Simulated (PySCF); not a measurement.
# C7H10N2: vibronic structure

Wanted: vibronic structure for C7H10N2 (`NCc1ccccc1N`).

Computed with PySCF 2.14.0 and routines of our own; the level stands in each step. Atoms count from 0.

## 1. The starting structure

19 atoms, charge 0, multiplicity 1; geometry from: GFN2-xTB.

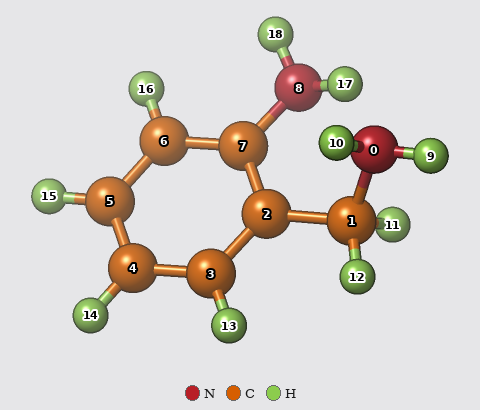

The starting geometry (nitrogen red, carbon orange, hydrogen green).

## 2. Vibronic structure: TDDFT PBE0/def2-SV(P)

The job: settings as JSON, then the geometry in Å.

```
{"job": {"kind": "vib", "xc": "PBE0", "basis": "def2-SV(P)", "tda": false}, "charge": 0, "multiplicity": 1}
N      2.325992     0.859084     0.413009
C      1.761036    -0.134002    -0.505401
C      0.299134    -0.357810    -0.215712
C     -0.192187    -1.632776     0.003192
C     -1.535896    -1.853494     0.256705
C     -2.404156    -0.776678     0.299479
C     -1.931514     0.503627     0.092051
C     -0.580542     0.736553    -0.167396
N     -0.121553     2.005714    -0.439809
H      3.318182     0.976153     0.235174
H      2.217986     0.537841     1.370375
H      1.873698     0.267691    -1.519287
H      2.288372    -1.100044    -0.464418
H      0.489010    -2.472494    -0.030613
H     -1.899177    -2.856470     0.421337
H     -3.453936    -0.933643     0.501136
H     -2.608749     1.345846     0.128645
H      0.863303     2.135199    -0.248134
H     -0.718808     2.758956    -0.137795
```

Method: TDDFT PBE0/def2-SV(P) vertical-gradient vibronic structure (displaced harmonic oscillators, Condon), gas phase.

Started as:

```bash
$ OMP_NUM_THREADS=1 python excited_run.py task.json out
```

The driver reads the jobs from task.json and runs them one after another.

Output:

```text
final grid: 71224 points
cycle   1  E = -381.4555464550  dE =  1.506e+00  |g| = 4.719e-01  |ddm| = 5.353e+00
cycle   2  E = -381.4559241771  dE = -3.777e-04  |g| = 4.892e-01  |ddm| = 1.346e+00
cycle   3  E = -381.5145744718  dE = -5.865e-02  |g| = 5.625e-02  |ddm| = 6.188e-01
cycle   4  E = -381.5149661723  dE = -3.917e-04  |g| = 3.840e-02  |ddm| = 1.099e-01
cycle   5  E = -381.5153522637  dE = -3.861e-04  |g| = 8.759e-03  |ddm| = 5.818e-02
cycle   6  E = -381.5153713128  dE = -1.905e-05  |g| = 3.156e-03  |ddm| = 1.434e-02
cycle   7  E = -381.5153736951  dE = -2.382e-06  |g| = 3.012e-04  |ddm| = 3.510e-03
cycle   8  E = -381.5153737137  dE = -1.859e-08  |g| = 1.171e-04  |ddm| = 5.710e-04
cycle   9  E = -381.5153737169  dE = -3.243e-09  |g| = 3.125e-05  |ddm| = 1.629e-04
cycle  10  E = -381.5153737171  dE = -2.211e-10  |g| = 1.230e-05  |ddm| = 5.642e-05
converged SCF energy = -381.5153737171

Singlet excitations (eV, f): 4.805 (0.0584)  5.668 (0.0987)  6.241 (0.0079)  6.362 (0.0226)  6.644 (0.1304)  6.733 (0.0369)

State S1  4.8053 eV  f = 0.05845  H->L 0.90
  relaxed dipole 3.086 D, largest gradient of the excitation energy 0.0419 Eh/bohr
  mode    cm-1        S   lambda/meV  Raman
    1    103.3    4.7743      61.2   0.112
   41   1614.4    0.1750      35.0   1.000
   11    536.5    0.4274      28.4   0.270
   10    499.2    0.3102      19.2   0.169
   32   1314.6    0.0929      15.1   0.352
   13    654.2    0.1863      15.1   0.175
    7    405.8    0.2729      13.7   0.099
    6    344.9    0.3208      13.7   0.084
   25   1103.4    0.0947      13.0   0.253
   17    839.8    0.1105      11.5   0.171
   14    694.5    0.1248      10.7   0.132
   26   1116.8    0.0568       7.9   0.155
  reorganisation energy 0.3092 eV, total S 7.810, 0-0 4.4961 eV
  absorption maximum 4.744 eV, width 0.406 eV

State S2  5.6684 eV  f = 0.09871  H->L+1 0.83, H-1->L 0.11
  relaxed dipole 2.030 D, largest gradient of the excitation energy 0.0349 Eh/bohr
  mode    cm-1        S   lambda/meV  Raman
   41   1614.4    0.1066      21.3   1.000
   11    536.5    0.2932      19.5   0.304
   29   1214.5    0.1061      16.0   0.563
   25   1103.4    0.1139      15.6   0.499
   17    839.8    0.1416      14.7   0.359
   15    769.1    0.1215      11.6   0.259
    1    103.3    0.7855      10.1   0.030
   49   3393.5    0.0163       6.9   0.677
    3    223.9    0.2266       6.3   0.041
    8    429.9    0.0988       5.3   0.066
   23   1038.3    0.0265       3.4   0.103
   34   1358.1    0.0200       3.4   0.133
  reorganisation energy 0.1673 eV, total S 2.385, 0-0 5.5012 eV
  absorption maximum 5.525 eV, width 0.284 eV

State S5  6.6438 eV  f = 0.13041  H-1->L+1 0.39, H->L+3 0.31, H->L+4 0.10
  relaxed dipole 3.986 D, largest gradient of the excitation energy 0.0210 Eh/bohr
  mode    cm-1        S   lambda/meV  Raman
   51   3488.7    0.0369      16.0   1.000
   23   1038.3    0.1048      13.5   0.252
    6    344.9    0.2191       9.4   0.058
   13    654.2    0.1046       8.5   0.100
   25   1103.4    0.0574       7.9   0.156
    1    103.3    0.5901       7.6   0.014
   34   1358.1    0.0383       6.5   0.157
    7    405.8    0.1053       5.3   0.039
    5    301.4    0.1225       4.6   0.025
    8    429.9    0.0839       4.5   0.035
   16    778.5    0.0386       3.7   0.052
   29   1214.5    0.0245       3.7   0.080
  reorganisation energy 0.1334 eV, total S 1.932, 0-0 6.5104 eV
  absorption maximum 6.532 eV, width 0.192 eV

State T1  3.8633 eV  f = 0.00000  H->L 0.59, H->L+1 0.30
  relaxed dipole 3.025 D, largest gradient of the excitation energy 0.0643 Eh/bohr
  mode    cm-1        S   lambda/meV  Raman
   40   1583.4    0.9105     178.7   1.000
   25   1103.4    0.1685      23.1   0.090
   17    839.8    0.2056      21.4   0.064
   11    536.5    0.3114      20.7   0.039
   10    499.2    0.2638      16.3   0.029
    1    103.3    1.1169      14.3   0.005
   15    769.1    0.1458      13.9   0.038
   28   1182.6    0.0778      11.4   0.048
    9    453.8    0.1879      10.6   0.017
   16    778.5    0.1003       9.7   0.027
    6    344.9    0.2211       9.5   0.012
   32   1314.6    0.0555       9.0   0.042
  reorganisation energy 0.3990 eV, total S 4.289, 0-0 3.4643 eV
  absorption maximum 3.752 eV, width 0.590 eV
```

Wall time 47 s (1 thread of Arm Neoverse V1, shared host); peak memory 0.96 GiB.

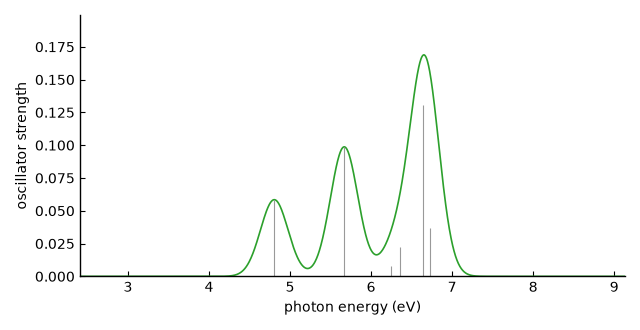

Absorption lines of the singlets. Lines are broadened to a width of 0.40 eV (Gaussian).

## 3. Vibronic structure: TDDFT B97-2/def2-SV(P)

The job, as its differences from that of step 2:

```diff
@@ -1,2 +1,2 @@
-{"job": {"kind": "vib", "xc": "PBE0", "basis": "def2-SV(P)", "tda": false}, "charge": 0, "multiplicity": 1}
+{"job": {"kind": "vib", "xc": "B97-2", "basis": "def2-SV(P)", "tda": false, "nstates": 4, "grid": 3, "nbright": 1}, "charge": 0, "multiplicity": 1}
 N      2.325992     0.859084     0.413009
```

With the program's defaults for keys left out, this is: TDDFT B97-2/def2-SV(P) vertical-gradient vibronic structure (displaced harmonic oscillators, Condon), gas phase.

Output:

```text
coarse grid: 15928 points
cycle   1  E = -381.7336936065  dE =  1.435e+00  |g| = 4.930e-01  |ddm| = 5.376e+00
cycle   2  E = -381.7279326238  dE =  5.761e-03  |g| = 5.329e-01  |ddm| = 1.393e+00
cycle   3  E = -381.7975667304  dE = -6.963e-02  |g| = 5.785e-02  |ddm| = 6.685e-01
cycle   4  E = -381.7980172240  dE = -4.505e-04  |g| = 3.764e-02  |ddm| = 1.106e-01
cycle   5  E = -381.7983857915  dE = -3.686e-04  |g| = 9.594e-03  |ddm| = 5.898e-02
cycle   6  E = -381.7984092666  dE = -2.348e-05  |g| = 3.356e-03  |ddm| = 1.571e-02
cycle   7  E = -381.7984119962  dE = -2.730e-06  |g| = 3.314e-04  |ddm| = 3.838e-03
final grid: 224712 points
cycle   8  E = -381.8304269650  dE = -4.121e-05  |g| = 1.543e-03  |ddm| = 5.770e-02
cycle   9  E = -381.8304270608  dE = -9.579e-08  |g| = 1.545e-03  |ddm| = 5.365e-03
cycle  10  E = -381.8304275972  dE = -5.364e-07  |g| = 3.335e-04  |ddm| = 2.028e-03
cycle  11  E = -381.8304276160  dE = -1.871e-08  |g| = 1.916e-04  |ddm| = 6.435e-04
cycle  12  E = -381.8304276258  dE = -9.879e-09  |g| = 4.951e-05  |ddm| = 2.966e-04
cycle  13  E = -381.8304276264  dE = -6.052e-10  |g| = 1.351e-05  |ddm| = 7.349e-05
converged SCF energy = -381.8304276264

Singlet excitations (eV, f): 4.762 (0.0563)  5.626 (0.0940)  6.138 (0.0098)  6.297 (0.0170)

State S1  4.7619 eV  f = 0.05628  H->L 0.90
  relaxed dipole 3.096 D, largest gradient of the excitation energy 0.0423 Eh/bohr
  mode    cm-1        S   lambda/meV  Raman
    1    103.3    4.6378      59.4   0.100
   41   1614.4    0.1900      38.0   1.000
   11    536.5    0.4100      27.3   0.238
   10    499.2    0.2974      18.4   0.150
   13    654.2    0.1804      14.6   0.156
   32   1314.6    0.0832      13.6   0.290
    6    344.9    0.3149      13.5   0.076
    7    405.8    0.2627      13.2   0.087
   25   1103.4    0.0926      12.7   0.228
   17    839.8    0.1144      11.9   0.163
   14    694.5    0.1200      10.3   0.117
   26   1116.8    0.0571       7.9   0.144
  reorganisation energy 0.3056 eV, total S 7.640, 0-0 4.4562 eV
  absorption maximum 4.698 eV, width 0.406 eV

State S2  5.6262 eV  f = 0.09404  H->L+1 0.82, H-1->L 0.12
  relaxed dipole 2.026 D, largest gradient of the excitation energy 0.0334 Eh/bohr
  mode    cm-1        S   lambda/meV  Raman
   41   1614.4    0.0943      18.9   1.000
   11    536.5    0.2673      17.8   0.313
   25   1103.4    0.1167      16.0   0.578
   29   1214.5    0.1042      15.7   0.625
   17    839.8    0.1412      14.7   0.405
   15    769.1    0.1207      11.5   0.290
    1    103.3    0.7616       9.8   0.033
   49   3393.5    0.0154       6.5   0.722
    3    223.9    0.2254       6.3   0.046
    8    429.9    0.0976       5.2   0.073
   23   1038.3    0.0265       3.4   0.116
   16    778.5    0.0341       3.3   0.084
  reorganisation energy 0.1604 eV, total S 2.295, 0-0 5.4658 eV
  absorption maximum 5.488 eV, width 0.270 eV

State T1  3.9092 eV  f = 0.00000  H->L 0.93
  relaxed dipole 3.292 D, largest gradient of the excitation energy 0.0567 Eh/bohr
  mode    cm-1        S   lambda/meV  Raman
   40   1583.4    0.2511      49.3   1.000
    1    103.3    3.1318      40.1   0.053
   11    536.5    0.5403      35.9   0.247
   41   1614.4    0.1740      34.8   0.720
   10    499.2    0.4168      25.8   0.165
   32   1314.6    0.1385      22.6   0.380
   13    654.2    0.2645      21.5   0.180
   17    839.8    0.1873      19.5   0.210
    6    344.9    0.4012      17.2   0.076
   14    694.5    0.1851      15.9   0.142
   25   1103.4    0.1139      15.6   0.220
    9    453.8    0.2479      13.9   0.081
  reorganisation energy 0.4033 eV, total S 7.011, 0-0 3.5059 eV
  absorption maximum 3.844 eV, width 0.518 eV
```

It took 1.9 min on 1 thread of Arm Neoverse V1, shared host; peak memory 0.93 GiB.

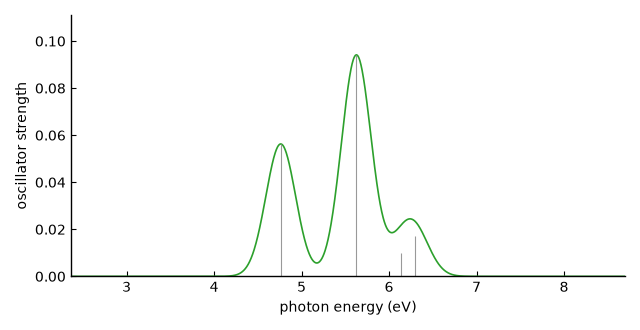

Absorption lines of the singlets. Lines are broadened to a width of 0.40 eV (Gaussian).

## 4. Summary of results

| quantity | value |
| --- | --- |
| S1: vertical, reorganisation, 0-0, total S (step 2, TDDFT PBE0/def2-SV(P), modes from GFN2-xTB) | 4.81, 0.31, 4.50 eV; 7.8 |
| S2: vertical, reorganisation, 0-0, total S (step 2, TDDFT PBE0/def2-SV(P), modes from GFN2-xTB) | 5.67, 0.17, 5.50 eV; 2.4 |
| S5: vertical, reorganisation, 0-0, total S (step 2, TDDFT PBE0/def2-SV(P), modes from GFN2-xTB) | 6.64, 0.13, 6.51 eV; 1.9 |
| S1: vertical, reorganisation, 0-0, total S (step 3, TDDFT B97-2/def2-SV(P), modes from GFN2-xTB) | 4.76, 0.31, 4.46 eV; 7.6 |
| S2: vertical, reorganisation, 0-0, total S (step 3, TDDFT B97-2/def2-SV(P), modes from GFN2-xTB) | 5.63, 0.16, 5.47 eV; 2.3 |
| T1: vertical, reorganisation, 0-0, total S (step 3, TDA B97-2/def2-SV(P), modes from GFN2-xTB) | 3.91, 0.40, 3.51 eV; 7.0 |

What this shows: Some states lie very close; unless symmetry makes them partners, their order is unsure. The vibronic model keeps the ground-state modes (from xTB) and shifts them along the gradient alone, so it can miss much of the relaxation that a full optimisation finds.
